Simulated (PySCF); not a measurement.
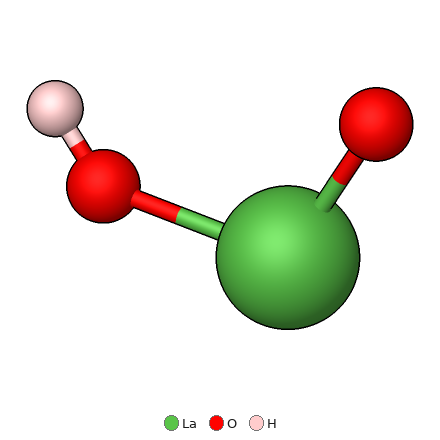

Ball-and-stick drawing of a structure.

Charge 0, singlet. The computed structure is the end point of a PBE0/def2-TZVP with core potentials optimisation.

**What is the molecular formula?**

HLaO2, 4 atoms: 1 hydrogen, 1 lanthanum and 2 oxygen.

**How many bonds of each kind are drawn?**

2 La–O, 1 O–H. Sticks follow a distance rule.

**Give the symmetry (Schoenflies symbol).**

Cs.

The parts below concern this one geometry. Atoms keep their numbers from picture to picture.

## Geometry

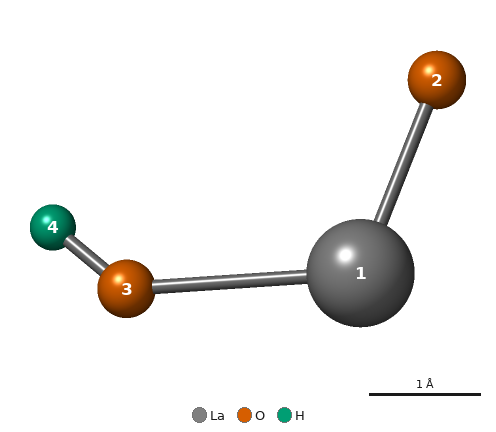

Numbered structure.

Give the bond lengths.

```csv
bond,length (Å)
La1–O2,1.933
La1–O3,2.203
O3–H4,0.957
```

## Dipole moment

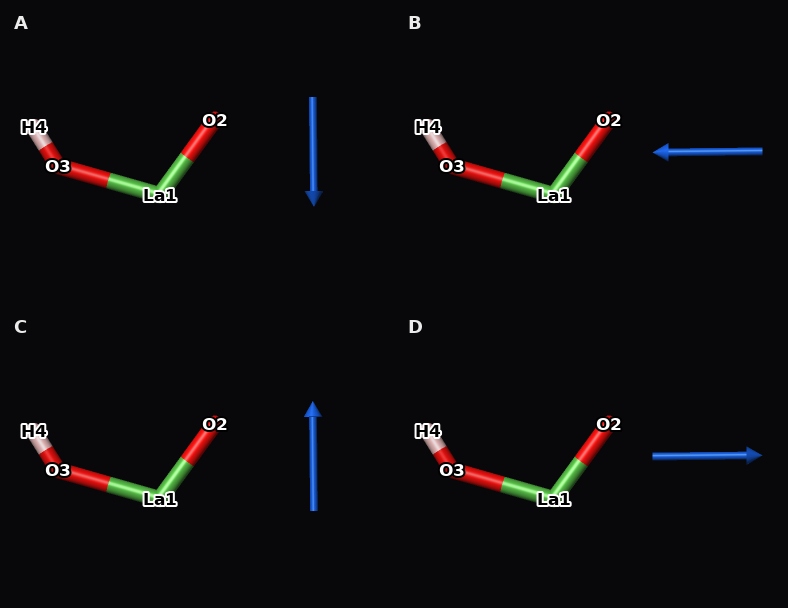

The same molecule four times, each with an arrow. Level of theory: RKS-based PBE0, La def2-TZVP with ECP46, O def2-TZVP, H def2-TZVP; scalar-relativistic core potentials; density fitting (PySCF 2.14.0).

**Which arrow points along the dipole moment, from the negative to the positive end?**

A. The dipole moment is 6.32 D; it points from the side of O2, H4 to the side of La1 (the outermost atoms at the two ends).

## Vibrations

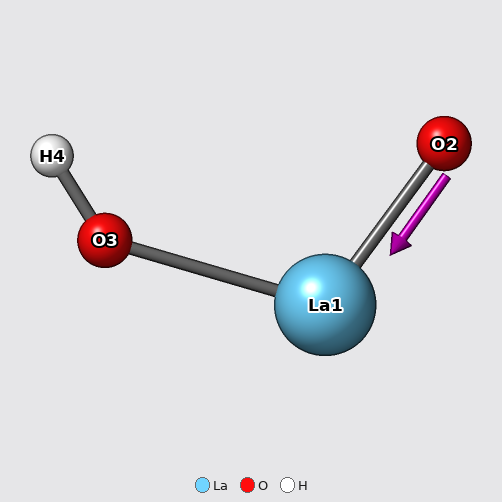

The arrows show one normal mode. Harmonic vibrations computed with RKS-based PBE0, La def2-TZVP with ECP46, O def2-TZVP, H def2-TZVP; scalar-relativistic core potentials; density fitting (PySCF 2.14.0) at a stationary point of the same level.

**What kind of motion is it?**

Mostly La–O stretching.

**Estimate its harmonic wavenumber.**

784 cm⁻¹, symmetry a' in Cs, infrared intensity 219 km/mol; it is mode 5 of 6 counted from the lowest.

## Thermal motion

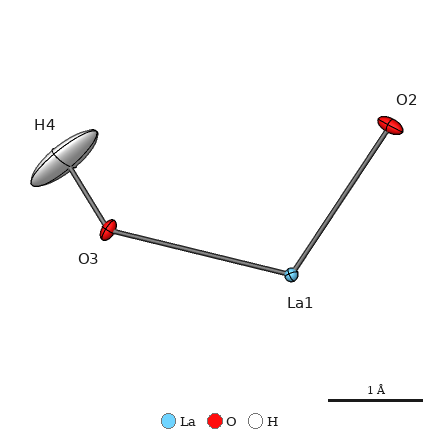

Displacement ellipsoids at the 50 % level, from the internal vibrations of the free molecule (harmonic, no overall translation or rotation; no half-axis is drawn under 0.075 Å). Vibrations computed with RKS-based PBE0, La def2-TZVP with ECP46, O def2-TZVP, H def2-TZVP; scalar-relativistic core potentials; density fitting (PySCF 2.14.0). Temperature: 298 K.

**Which atom has the largest mean-square displacement?**

H4, with U_eq = 0.0440 Å².

**Does H4 move more along its bond or across it?**

Across it: the root-mean-square amplitude is 0.082 Å along the bond and up to 0.295 Å across, since bending and torsion are softer than stretching.

List U_eq and the three principal root-mean-square amplitudes for each kind of atom.

```json
{"atom": "La1", "U_eq (Å²)": "0.00010", "rms amplitudes (Å)": "0.001, 0.006, 0.016"}
{"atom": "O2", "U_eq (Å²)": "0.0040", "rms amplitudes (Å)": "0.004, 0.035, 0.104"}
{"atom": "O3", "U_eq (Å²)": "0.0028", "rms amplitudes (Å)": "0.018, 0.044, 0.079"}
{"atom": "H4", "U_eq (Å²)": "0.0440", "rms amplitudes (Å)": "0.078, 0.198, 0.295"}
```

The search tried a few shapes and spins; others may lie lower.

Cost: the PySCF run behind this (4 atoms in its input) needed 2 min of wall time on 2 threads of AMD EPYC 7R43 (Zen 3). The host was shared, so the time is rough.
